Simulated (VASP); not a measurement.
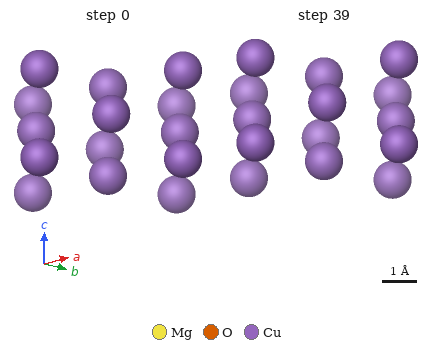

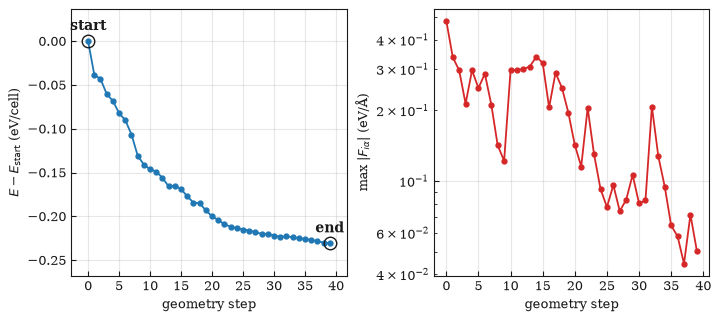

First and last geometry of a relaxation of a slab of composition MgCu₂O, with the history of the run. Style: ball-and-stick. Shown: the atoms within 4.2 Å of the atom that moves most (axes of the 2 × 2 repeat of the cell, outlined in the plane, without the vacuum (origin shifted)), from a free direction.

The run lets the atoms move in a fixed cell.

Method: Kohn-Sham DFT of a periodic cell, PBE with D3(BJ), VASP PAW PBE potentials, recommended (VASP 6.6.1).

Input file:
```
SYSTEM = MgCu2O
PREC = Accurate
ENCUT = 520
EDIFF = 1E-6
ISMEAR = 1
SIGMA = 0.2
LREAL = .FALSE.
LASPH = .TRUE.
NELM = 60
ALGO = Normal
ISIF = 2
LWAVE = .FALSE.
LCHARG = .FALSE.
GGA = PE
IVDW = 12
IBRION = 2
NSW = 40
EDIFFG = -0.02
KPAR = 8
```

Run as
```bash
cat potpaw_PBE.64/Mg/POTCAR potpaw_PBE.64/O/POTCAR potpaw_PBE.64/Cu/POTCAR > POTCAR
mpirun -np 8 vasp_std > vasp.out
```

What do the curves and the structures tell?

Answer. The relaxation stopped without meeting its thresholds, so the last structure isn't shown to be converged. After 39 geometry steps the energy has fallen by 0.231 eV per cell of the calculation. The largest force component goes from 0.48 to 0.05 eV/Å. The largest moves, 0.45 Å, are those of Cu atoms. Largest moves by element: Cu 0.45 Å, O 0.09 Å, Mg 0.04 Å. The cell doesn't change. Among the contacts that change: Cu–Cu 2.700 → 2.589 Å, Cu–Cu 2.519 → 2.467 Å, Cu–Cu 2.519 → 2.513 Å.

The PBE+D3(BJ) relaxation behind this (20 atoms in its input) lasted 2.1 h of wall time on 8 MPI ranks of Intel Xeon 6975P-C (Granite Rapids). The host was shared with other jobs, which can slow a run.
